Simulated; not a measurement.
# CO (charge +1): single-point calculation

System: CO, charge +1, multiplicity 2.
Method: BLYP/def2-TZVPP, UKS.

The geometry was optimised with B3LYP/def2-SVP.

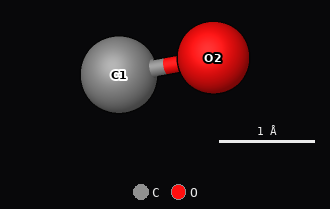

**Figure 1.** The structure (ball-and-stick view, seen at a tilt; atoms are numbered from 1 in the order of the input). Bond lengths as drawn: C–O 1.11 Å.

### Input file
```yaml
crystal:
  periodic: [false, false, false]
  atoms:
    - {symbol: C, position_ang: [0.475702, -0.153743, 0.245037]}
    - {symbol: O, position_ang: [-0.475702, 0.153743, -0.245037]}
basis:
  gaussian:
    orbitals: def2-TZVPP
total_charge: 1
magnetization:
  spin_polarized: true
  initial_magnetization: 1
hamiltonian:
  xc: {name: BLYP}
```

Hardware: 1 thread of AMD EPYC (Zen 4), 24 GiB of memory available, shared host.

Command:
```bash
dft run run.yaml --threads 1 --pin off --max-ram 3480MiB --events-out events.jsonl --progress --plain --runs-dir runs
```

### What the program printed
```
Functional definition: BLYP
  name "BLYP"
  parameter beta = 0.0042
  parameter a = 0.04918
  parameter b = 0.132
  parameter c = 0.2533
  parameter d = 0.349
  exchange = b88_x(beta = beta)
  correlation = lyp_c(a = a, b = b, c = c, d = d)
331 factors; their error is unknown
mean field evaluation 1: about -3051.5911 eV, gradient 7.8e1 eV
mean field evaluation 2: about -2916.5064 eV, gradient 1.7e2 eV
mean field evaluation 4: about -3070.2954 eV, gradient 7.7e0 eV
mean field evaluation 8: about -3070.5041 eV, gradient 1.1e-1 eV
mean field evaluation 16: about -3070.5042 eV, gradient 5.5e-5 eV
mean field -3070.50419025 eV, -112.8389477291 hartree, gradient 5.5e-5 eV, S^2 0.759574; 0 other end points of the search recorded, 0 dependent functions left out
reference -3070.50436926 eV, -112.8389543077 hartree; 7, 6 occupied and 55, 56 virtual orbitals, 331 factors
Total energy: -3070.50436926 eV, -112.8389543077 hartree
```

### Summary

| quantity | value |
| --- | --- |
| outcome | converged |
| total energy | −112.838954 hartree |
| basis functions | 62 |
| ⟨S²⟩ | 0.760 |
| SCF solution under orbital rotations | stable |
| peak memory | 0.1 GiB |

Run time: the run behind this (2 atoms in its input) took 0.46 s of wall time on one thread of AMD EPYC 9B14 (Zen 4). The machine was shared with other jobs. The program was a development build.
